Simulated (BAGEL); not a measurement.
# One shape, several levels: triplet [BF2]+

We compute a comparison of 4 runs (UHF/STO-3G, ROHF/6-31G*, UHF/cc-pVTZ, FCI/STO-3G) of triplet [BF2]+. 

The calculation is run with BAGEL 1.2.2.

## (1) The system as given

[BF2]+ has 3 atoms, charge +1, and is taken as a triplet. SMILES of the parent species: `F[B+]F`. Geometry: a GFN2-xTB relaxation, a rough one for these elements and not checked as a minimum. That shape belongs to the parent species and isn't relaxed for this state.

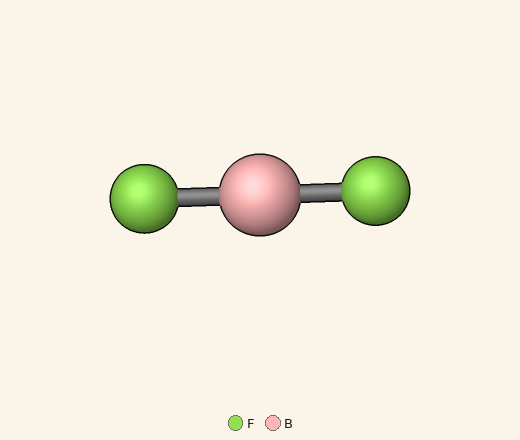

Viewed from a chosen angle; fluorine green, boron pink.

## (2) The energy at UHF/STO-3G (density fitting with qzvpp-jkfit) (run 1)

job.json reads:

```json
{ "bagel" : [

{
  "title" : "molecule",
  "basis" : "sto-3g",
  "df_basis" : "qzvpp-jkfit",
  "angstrom" : true,
  "geometry" : [
    { "atom" : "F", "xyz" : [    0.327370,    1.133870,    0.305680 ] },
    { "atom" : "B", "xyz" : [    0.000740,   -0.000320,    0.000370 ] },
    { "atom" : "F", "xyz" : [   -0.328120,   -1.133550,   -0.306050 ] }
  ]
},
{ "title" : "uhf", "charge" : 1, "nopen" : 2 },
{ "title" : "print", "file" : "orbitals.molden", "orbitals" : true }

]}
```

Launch:

```console
$ BAGEL_NUM_THREADS=1 BAGEL job.json > job.out
```

The log of the run:

```text
* using 1 threads per process

  ===============================================================
  ===============================================================

  *** Geometry ***

  { "atom" : "F", "xyz" : [      0.618640,      2.142704,      0.577651 ] },
  { "atom" : "B", "xyz" : [      0.001398,     -0.000605,      0.000699 ] },
  { "atom" : "F", "xyz" : [     -0.620057,     -2.142099,     -0.578351 ] },

  Number of auxiliary basis functions:      229

  Since a DF basis is specified, we compute 2- and 3-index integrals:
    o Being stored without compression. Storage requirement is 0.000 GB

  Number of basis functions:       15
  Number of electrons      :       23

    * METHOD: MOLECULE                             0.03

  *** Open-shell HF ***

  === Nuclear Repulsion ===
    56.6451617552

      * DIIS with orbital gradients will be used.

  === UHF iteration (sto-3g) ===
      0       -219.76245708          0.03790676           0.00
      1       -219.80968910          0.00989066           0.00
      2       -219.81716714          0.00432426           0.00
      3       -219.81977912          0.00197609           0.00
      4       -219.82061081          0.00095159           0.00
      5       -219.82089551          0.00112363           0.00
      6       -219.82032499          0.00023423           0.00
      7       -219.82032405          0.00006230           0.00
      8       -219.82032503          0.00001564           0.00
      9       -219.82032506          0.00001117           0.00
     10       -219.82032508          0.00000762           0.00
     11       -219.82032509          0.00000572           0.00
     12       -219.82032510          0.00000480           0.00
     13       -219.82032510          0.00000509           0.00
     14       -219.82032509          0.00000438           0.00
     15       -219.82032509          0.00000348           0.00
     16       -219.82032509          0.00000299           0.00
     17       -219.82032509          0.00000331           0.00
     18       -219.82032509          0.00000268           0.00
     19       -219.82032508          0.00000060           0.00
     20       -219.82032508          0.00000018           0.00
     21       -219.82032508          0.00000008           0.00
     22       -219.82032508          0.00000004           0.00
     23       -219.82032508          0.00000003           0.00
     24       -219.82032508          0.00000002           0.00
     25       -219.82032508          0.00000002           0.00
     26       -219.82032508          0.00000002           0.00
     27       -219.82032508          0.00000001           0.00
    * SCF iteration converged.

    * S^2 (UHF) is 2.1190

    * Permanent dipole moment:
           (   -0.006002,     0.002847,    -0.002959) a.u.

    * METHOD: UHF                                  0.09

    * METHOD: PRINT                                0.00

  ===============================================================
```

It took 0.24 s on 1 thread of Arm Neoverse V2, shared host.

## (3) The energy at ROHF/6-31G(d) (density fitting with qzvpp-jkfit, spherical functions) (run 2)

job.json reads:

```json
{ "bagel": [

{
  "title": "molecule",
  "basis": "6-31gs.json",
  "df_basis": "qzvpp-jkfit",
  "angstrom": "true",
  "geometry": [
    { "atom": "F", "xyz": [       0.327370,       1.133870,       0.305680 ] },
    { "atom": "B", "xyz": [       0.000740,      -0.000320,       0.000370 ] },
    { "atom": "F", "xyz": [      -0.328120,      -1.133550,      -0.306050 ] }
  ]
},

{
  "title": "rohf",
  "charge": 1,
  "nopen": 2
},

{
  "title": "print",
  "file": "orbitals.molden",
  "orbitals": "true"
}

]}
```

The basis set 6-31G* is read from a file made from the Basis Set Exchange's data (not shown).

Launch:

```console
$ BAGEL_NUM_THREADS=1 BAGEL job.json > job.out
```

The log of the run:

```text
* using 1 threads per process

  ===============================================================
  ===============================================================

  *** Geometry ***

  { "atom" : "F", "xyz" : [      0.618640,      2.142704,      0.577651 ] },
  { "atom" : "B", "xyz" : [      0.001398,     -0.000605,      0.000699 ] },
  { "atom" : "F", "xyz" : [     -0.620057,     -2.142099,     -0.578351 ] },

  Number of auxiliary basis functions:      229

  Since a DF basis is specified, we compute 2- and 3-index integrals:
    o Being stored without compression. Storage requirement is 0.003 GB

  Number of basis functions:       42
  Number of electrons      :       23

    * METHOD: MOLECULE                             0.03

  *** Open-shell HF ***

  === Nuclear Repulsion ===
    56.6451617552

      * DIIS with orbital gradients will be used.

  === ROHF iteration (6-31gs.json) ===
      0       -222.75575766          0.04211893           0.01
      1       -222.80764706          0.01916863           0.01
      2       -222.81211562          0.01011662           0.01
      3       -222.81593329          0.00128797           0.01
      4       -222.81580571          0.00021125           0.01
      5       -222.81572567          0.00012968           0.01
      6       -222.81572107          0.00014622           0.01
      7       -222.81571348          0.00014477           0.01
      8       -222.81570942          0.00013013           0.01
      9       -222.81570831          0.00012353           0.01
     10       -222.81570846          0.00012619           0.01
     11       -222.81569674          0.00011581           0.01
     12       -222.81569099          0.00009913           0.01
     13       -222.81568722          0.00006818           0.01
     14       -222.81568407          0.00007437           0.01
     15       -222.81568462          0.00005343           0.01
[... 49 lines of this table left out ...]
     65       -222.81568447          0.00000005           0.01
     66       -222.81568447          0.00000005           0.01
     67       -222.81568447          0.00000004           0.01
     68       -222.81568447          0.00000002           0.01
     69       -222.81568447          0.00000002           0.01
     70       -222.81568447          0.00000001           0.01
     71       -222.81568447          0.00000001           0.01
     72       -222.81568447          0.00000001           0.01
    * SCF iteration converged.

    * S^2 (ROHF) is 2.0000

    * Permanent dipole moment:
           (   -0.018519,     0.007928,    -0.009223) a.u.

    * METHOD: ROHF                                 0.68

    * METHOD: PRINT                                0.00

  ===============================================================
```

It took 0.84 s on 1 thread of Arm Neoverse V2, shared host.

Run 3 isn't shown in full; the table further down has it.

## (4) The energy at FCI/STO-3G (density fitting with qzvpp-jkfit) (run 4)

input.json reads:

```json
{ "bagel" : [

{
  "title" : "molecule",
  "basis" : "sto-3g",
  "df_basis" : "qzvpp-jkfit",
  "angstrom" : "true",
  "geometry" : [
    { "atom" : "F", "xyz" : [       0.327370,       1.133870,       0.305680 ] },
    { "atom" : "B", "xyz" : [       0.000740,      -0.000320,       0.000370 ] },
    { "atom" : "F", "xyz" : [      -0.328120,      -1.133550,      -0.306050 ] }
  ]
},

{
  "title" : "hf",
  "charge" : 1
},

{
  "title" : "fci",
  "nstate" : 1,
  "charge" : 1,
  "ncore" : 3,
  "nspin" : 2
}

]}
```

Launch:

```console
$ BAGEL_NUM_THREADS=1 BAGEL input.json > input.out
```

The log of the run:

```text
* using 1 threads per process

  ===============================================================
  ===============================================================

  *** Geometry ***

  { "atom" : "F", "xyz" : [      0.618640,      2.142704,      0.577651 ] },
  { "atom" : "B", "xyz" : [      0.001398,     -0.000605,      0.000699 ] },
  { "atom" : "F", "xyz" : [     -0.620057,     -2.142099,     -0.578351 ] },

  Number of auxiliary basis functions:      229

  Since a DF basis is specified, we compute 2- and 3-index integrals:
    o Being stored without compression. Storage requirement is 0.000 GB

  Number of basis functions:       15
  Number of electrons      :       23

    * METHOD: MOLECULE                             0.03

  *** RHF ***

  === Nuclear Repulsion ===
    56.6451617552

      * DIIS with orbital gradients will be used.

[... 6 lines left out ...]
    * SCF iteration converged.
[... 1 line left out ...]
    * Permanent dipole moment:
[... 59 lines left out ...]
     * ci vector, state   0, <S^2> = 2.0000
       222222a2a...     0.6687441571
       2222222a.a..    -0.6683651971
       22222a2baa..    -0.0945072659
       2222a2b2aa..    -0.0944433406
       22222a2aab..     0.0753782256
       2222a2a2ba..    -0.0753197649
       222b2a22a.a.     0.0692759640
       222ba222.aa.     0.0692405560
       22a222a2a.b.    -0.0534070200
       22a2222a.ab.     0.0533840949
       222a2a22a.b.     0.0507164236
       222aa222.ab.     0.0506875119

    * METHOD: FCI                                  8.03

  ===============================================================
```

It took 8.4 s on 1 thread of Arm Neoverse V2, shared host; peak memory 0.31 GiB.

## (5) The series

| run | level | start charge | start multiplicity | number of roots | energy (Eh) | ⟨S²⟩ | wall time |
| --- | --- | --- | --- | --- | --- | --- | --- |
| 1 | UHF/STO-3G (density fitting with qzvpp-jkfit) | – | – | – | -219.820325 | 2.119 | 0.24 s |
| 2 | ROHF/6-31G* (density fitting with qzvpp-jkfit, spherical functions) | – | – | – | -222.815684 | 2.000 | 0.84 s |
| 3 | UHF/cc-pVTZ (density fitting with qzvpp-jkfit) | – | – | – | -222.939374 | 2.090 | 1.6 s |
| 4 | FCI/STO-3G (density fitting with qzvpp-jkfit) | 1 | 1 | 1 | -220.018154 | – | 8.4 s |

## (6) Summary of results

| quantity | value |
| --- | --- |
| run 4: total energy | -220.01815 Eh |

Against full CI in this basis: UHF +197.8 mEh. Spin contamination: run 1 ⟨S²⟩ = 2.12. All runs together took 11 s, the longest 8.4 s.
